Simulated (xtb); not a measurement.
# A workflow on CoCl2 (SMILES [Cl][Co][Cl]), part 2 of 3

xtb 6.7.1 later snapshot. The steps go on from the part before.

**3. C3H2F+: a geometry optimisation at GFN1-xTB (run 2)**

mol.xyz

```xyz
6

F     -0.46669    -1.83301     0.72276
C     -0.17803    -0.70053     0.27622
C      0.66017     0.12271    -0.45596
C     -0.46408     0.64828     0.15243
H      1.54011     0.26514    -1.05980
H     -1.09147     1.49742     0.36436
```

On the command line:

```
xtb mol.xyz --opt tight --gfn 1 --chrg 1 -u 0 > xtb.out
```

The program printed:

```text
* xtb version 6.7.1
   ID    Z sym.   atoms
    1    9 F      1
    2    6 C      2-4
    3    1 H      5, 6

           -------------------------------------------------
          |                Calculation Setup                |
           -------------------------------------------------

          program call               : xtb mol.xyz --opt tight --gfn 1 --chrg 1 -u 0
          coordinate file            : mol.xyz
          omp threads                :                     1

           -------------------------------------------------
          |                 G F N 1 - x T B                 |
           -------------------------------------------------

      * Hamiltonian:
        H0-scaling (s, p, d)           1.850000    2.250000    2.000000
        zeta-weighting                 0.000000
      * Dispersion:
        s8                             2.400000
        a1                             0.630000
        a2                             5.000000
        s9                             0.000000
      * Repulsion:
        kExp                           1.500000
        rExp                           1.000000
      * Coulomb:
        alpha                          2.000000
        third order                    atomic
        anisotropic                    false
      * Halogen bond correction:
        rad-scale                      1.300000
        damping                        0.440000

          ...................................................
          :                      SETUP                      :
          :.................................................:
          :  # basis functions                  20          :
          :  # atomic orbitals                  20          :
          :  # shells                           12          :
          :  # electrons                        20          :
          :  # halogen bonds                     0          :
          :  max. iterations                   250          :
          :  Hamiltonian                  GFN1-xTB          :
          :  restarted?                      false          :
          :  GBSA solvation                  false          :
          :  PC potential                    false          :
          :  electronic temp.          300.0000000     K    :
          :  accuracy                    1.0000000          :
          :  -> integral cutoff          0.2500000E+02      :
          :  -> integral neglect         0.1000000E-07      :
          :  -> SCF convergence          0.1000000E-05 Eh   :
          :  -> wf. convergence          0.2000000E-04 e    :
          :  Broyden damping             0.4000000          :
          :  net charge                          1          :
          :  unpaired electrons                  0          :
          ...................................................

 iter      E             dE          RMSdq      gap      omega  full diag
   1    -12.0418275 -0.120418E+02  0.858E+00    4.86       0.0  T
   2    -12.0685258 -0.266984E-01  0.506E+00    5.02       1.0  T
   3    -12.0624946  0.603120E-02  0.169E+00    4.59       1.0  T
[... 5 lines of this table left out ...]
   9    -12.0717498 -0.101679E-10  0.738E-07    4.87   55297.7  T

   *** convergence criteria satisfied after 9 iterations ***

         #    Occupation            Energy/Eh            Energy/eV
      -------------------------------------------------------------
         1        2.0000           -1.1856698             -32.2637
       ...           ...                  ...                  ...
         4        2.0000           -0.9183206             -24.9888
         5        2.0000           -0.8949022             -24.3515
         6        2.0000           -0.8718325             -23.7238
[... 8 lines of this table left out ...]
        15                         -0.3062135              -8.3325
       ...                                ...                  ...
        20                          0.4511509              12.2764
      -------------------------------------------------------------
                  HL-Gap            0.1790127 Eh            4.8712 eV
             Fermi-level           -0.6755521 Eh          -18.3827 eV

 SCC (total)                   0 d,  0 h,  0 min,  0.004 sec
 SCC setup                      ...        0 min,  0.000 sec (  2.000%)
 Dispersion                     ...        0 min,  0.000 sec (  0.887%)
 classical contributions        ...        0 min,  0.000 sec (  0.208%)
 integral evaluation            ...        0 min,  0.001 sec ( 20.385%)
 iterations                     ...        0 min,  0.001 sec ( 35.208%)
 molecular gradient             ...        0 min,  0.002 sec ( 36.582%)
 printout                       ...        0 min,  0.000 sec (  4.387%)

[... 3 lines left out ...]
         :: total energy             -11.917410847413 Eh    ::
[... 31 lines left out ...]
          :   energy convergence         0.1000000E-05 Eh   :
          :   grad. convergence          0.8000000E-03 Eh/α :
[... 26 lines left out ...]
 * total energy  :   -11.9174108 Eh     change       -0.2131628E-13 Eh
[... 18 lines left out ...]
 * total energy  :   -11.9175898 Eh     change       -0.1789975E-03 Eh
[... 17 lines left out ...]
 * total energy  :   -11.9175263 Eh     change        0.6354322E-04 Eh
[... 17 lines left out ...]
 * total energy  :   -11.9175821 Eh     change       -0.5580785E-04 Eh
[... 18 lines left out ...]
 * total energy  :   -11.9175572 Eh     change        0.2490725E-04 Eh
[... 18 lines left out ...]
 * total energy  :   -11.9172966 Eh     change        0.2605737E-03 Eh
[... 18 lines left out ...]
 * total energy  :   -11.9175688 Eh     change       -0.2721627E-03 Eh
[... 17 lines left out ...]
 * total energy  :   -11.9175356 Eh     change        0.3315252E-04 Eh
[... 18 lines left out ...]
 * total energy  :   -11.9176099 Eh     change       -0.7425884E-04 Eh
[... 17 lines left out ...]
 * total energy  :   -11.9176112 Eh     change       -0.1341884E-05 Eh
[... 16 lines left out ...]
 * total energy  :   -11.9176117 Eh     change       -0.4723676E-06 Eh
[... 4 lines left out ...]
   *** GEOMETRY OPTIMIZATION CONVERGED AFTER 11 ITERATIONS ***
[... 2 lines left out ...]
 total energy gain   :        -0.0002009 Eh       -0.1260 kcal/mol
[... 15 lines left out ...]
 final structure:
[... 30 lines left out ...]
          |                Final Singlepoint                |
[... 19 lines left out ...]
          :  -> SCF convergence          0.1000000E-05 Eh   :
          :  -> wf. convergence          0.2000000E-04 e    :
[... 5 lines left out ...]
 iter      E             dE          RMSdq      gap      omega  full diag
   1    -12.0762189 -0.120762E+02  0.263E-07    4.89       0.0  T
   2    -12.0762189  0.532907E-14  0.102E-07    4.89  100000.0  T
   3    -12.0762189 -0.230926E-13  0.130E-08    4.89  100000.0  T

   *** convergence criteria satisfied after 3 iterations ***

         #    Occupation            Energy/Eh            Energy/eV
      -------------------------------------------------------------
         1        2.0000           -1.1845785             -32.2340
       ...           ...                  ...                  ...
         4        2.0000           -0.9192020             -25.0128
         5        2.0000           -0.8945375             -24.3416
         6        2.0000           -0.8713433             -23.7105
[... 8 lines of this table left out ...]
        15                         -0.3006759              -8.1818
       ...                                ...                  ...
        20                          0.4540436              12.3552
      -------------------------------------------------------------
                  HL-Gap            0.1797882 Eh            4.8923 eV
             Fermi-level           -0.6766577 Eh          -18.4128 eV

 SCC (total)                   0 d,  0 h,  0 min,  0.003 sec
 SCC setup                      ...        0 min,  0.000 sec (  2.177%)
 Dispersion                     ...        0 min,  0.000 sec (  0.691%)
 classical contributions        ...        0 min,  0.000 sec (  0.241%)
 integral evaluation            ...        0 min,  0.001 sec ( 28.910%)
 iterations                     ...        0 min,  0.000 sec ( 11.579%)
 molecular gradient             ...        0 min,  0.001 sec ( 51.537%)
 printout                       ...        0 min,  0.000 sec (  4.406%)

         :::::::::::::::::::::::::::::::::::::::::::::::::::::
         ::                     SUMMARY                     ::
         :::::::::::::::::::::::::::::::::::::::::::::::::::::
         :: total energy             -11.917611711850 Eh    ::
         :: gradient norm              0.000397227330 Eh/a0 ::
         :: HOMO-LUMO gap              4.892285191286 eV    ::
         ::.................................................::
         :: SCC energy               -12.076218922492 Eh    ::
         :: -> electrostatic           0.168042776396 Eh    ::
         :: repulsion energy           0.159832412514 Eh    ::
         :: dispersion energy         -0.001225201871 Eh    ::
         :: halogen bond corr.         0.000000000000 Eh    ::
         :: add. restraining           0.000000000000 Eh    ::
         :: total charge               1.000000000000 e     ::
         :::::::::::::::::::::::::::::::::::::::::::::::::::::

           -------------------------------------------------
          |                Property Printout                |
           -------------------------------------------------

    * Orbital Energies and Occupations

         #    Occupation            Energy/Eh            Energy/eV
      -------------------------------------------------------------
         1        2.0000           -1.1845785             -32.2340
         2        2.0000           -1.0108322             -27.5061
         3        2.0000           -0.9286678             -25.2703
[... 16 lines of this table left out ...]
        20                          0.4540436              12.3552
      -------------------------------------------------------------
                  HL-Gap            0.1797882 Eh            4.8923 eV
             Fermi-level           -0.6766577 Eh          -18.4128 eV

  Mulliken/CM5 charges         n(s)   n(p)   n(d)
     1     -0.05100 -0.07653   1.788  5.263  0.000
     2      0.41485  0.43416   0.978  2.607  0.000
     3      0.12942  0.07918   1.106  2.765  0.000
     4      0.12941  0.07918   1.106  2.765  0.000
     5      0.18866  0.24200   0.811  0.000  0.000
     6      0.18866  0.24200   0.811  0.000  0.000

Wiberg/Mayer (AO) data.
largest (>0.10) Wiberg bond orders for each atom

 ---------------------------------------------------------------------------
     #   Z sym  total        # sym  WBO       # sym  WBO       # sym  WBO
 ---------------------------------------------------------------------------
     1   9      1.366 --     2      1.166
     2   6      3.825 --     3      1.321     4      1.321     1      1.166
     3   6      3.820 --     4      1.451     2      1.321     5      0.937
     4   6      3.820 --     3      1.451     2      1.321     6      0.937
     5   1      0.959 --     3      0.937
     6   1      0.959 --     4      0.937
 ---------------------------------------------------------------------------

Topologies differ in total number of bonds
Writing topology from bond orders to xtbtopo.mol

 dipole moment from electron density (au)
     X       Y       Z
   0.0909   0.3576  -0.1414  total (Debye):    1.004

           -------------------------------------------------
          |                Geometry Summary                 |
           -------------------------------------------------

      molecular mass/u    :       57.0464924
   center of mass at/Å    :       -0.1436230      -0.5640430       0.2224361
  moments of inertia/u·Å² :        0.1672215E+02   0.6861163E+02   0.8533378E+02
rotational constants/cm⁻¹ :        0.1008102E+01   0.2456964E+00   0.1975494E+00

 * 6 selected distances

     #   Z          #   Z                                           value/Å
     1   9          2   6                                         1.2526323
     2   6          3   6                                         1.3738315
     2   6          4   6                                         1.3738296
     3   6          4   6                                         1.3813783 (max)
     3   6          5   1                                         1.0781283 (min)
     4   6          6   1                                         1.0781362

 * 3 distinct bonds (by element types)

   Z      Z             #   av. dist./Å        max./Å        min./Å
   1 H    6 C           2     1.0781323     1.0781362     1.0781283
   6 C    6 C           3     1.3763465     1.3813783     1.3738296
   6 C    9 F           1     1.2526323     1.2526323     1.2526323

optimized geometry written to: xtbopt.xyz

           -------------------------------------------------
          | TOTAL ENERGY              -11.917611711850 Eh   |
          | GRADIENT NORM               0.000397227330 Eh/α |
          | HOMO-LUMO GAP               4.892285191286 eV   |
           -------------------------------------------------

------------------------------------------------------------------------
------------------------------------------------------------------------
 total:
 * wall-time:     0 d,  0 h,  0 min,  0.049 sec
 *  cpu-time:     0 d,  0 h,  0 min,  0.049 sec
 * ratio c/w:     0.999 speedup
 SCF:
 * wall-time:     0 d,  0 h,  0 min,  0.004 sec
 *  cpu-time:     0 d,  0 h,  0 min,  0.004 sec
 * ratio c/w:     1.000 speedup
 ANC optimizer:
 * wall-time:     0 d,  0 h,  0 min,  0.038 sec
 *  cpu-time:     0 d,  0 h,  0 min,  0.038 sec
 * ratio c/w:     0.999 speedup
```

Standard error:

```text
normal termination of xtb
```

Run time: 0.063 s. Hardware: 1 thread of Arm Neoverse N1, shared host.

The path in brief:

```
step  energy from the first frame kept (eV)
   0                                 0.0000
   1                                -0.0049
   2                                -0.0031
   3                                -0.0047
   4                                -0.0040
   5                                 0.0031
   6                                -0.0043
   7                                -0.0034
   8                                -0.0054
   9                                -0.0055
  10                                -0.0055
```

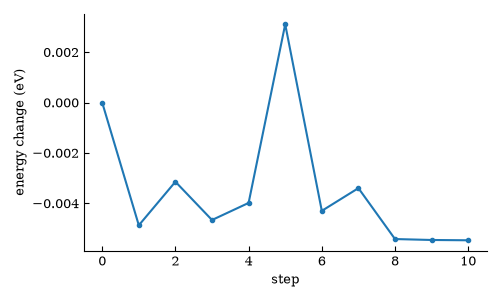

Energy along the run.

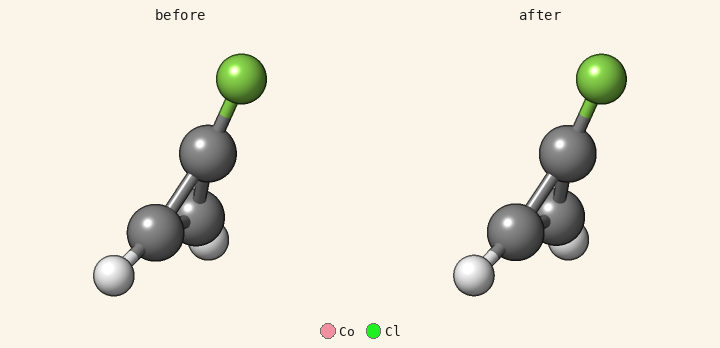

Before and after, at one scale.

After the run. Bond lengths: F1–C2 1.253 Å, C2–C3 1.374 Å, C2–C4 1.374 Å, C3–C4 1.381 Å, C3–H5 1.078 Å, C4–H6 1.078 Å. Angles: F1–C2–C3 149.8°, F1–C2–C4 149.8°, C3–C2–C4 60.4°, C2–C3–C4 59.8°, C2–C4–C3 59.8°, C2–C3–H5 151.1°, C4–C3–H5 149.1°, C2–C4–H6 151.1°, C3–C4–H6 149.1°.

(Continued in part 3 of 3.)
